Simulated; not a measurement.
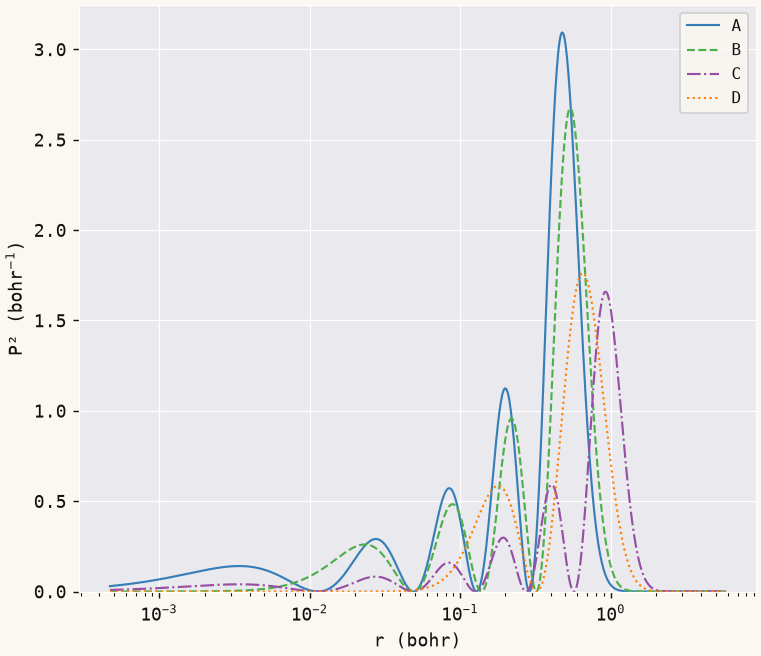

Bh¹⁴⁺ (Z = 107, 93 electrons) in the configuration [Xe] 4f14 5d10 5f7 6s2 6p5 7p1. All numbers are computed, not measured: scalar-relativistic Kohn-Sham, MS2 meta-GGA, spin-unpolarised, spherical densities, finite nucleus (the in-house radial solver).

The plot shows the radial probability densities P² of 6s, 5f, 5s and 5p.

Question: Which curve belongs to which orbital?

Answer: A is 5s; B is 5p; C is 6s; D is 5f. 5s: outer maximum at 0.477 bohr, ⟨r⟩ = 0.493 bohr, 4 nodes, eigenvalue −901.6 eV; 5p: outer maximum at 0.539 bohr, ⟨r⟩ = 0.561 bohr, 3 nodes, eigenvalue −680.4 eV; 5f: outer maximum at 0.653 bohr, ⟨r⟩ = 0.726 bohr, 1 node, eigenvalue −309.2 eV; 6s: outer maximum at 0.925 bohr, ⟨r⟩ = 0.953 bohr, 5 nodes, eigenvalue −350.2 eV.

Cost: the run behind this took 0.15 s of wall time on one thread of AMD EPYC 7R43. The host was shared with other jobs.
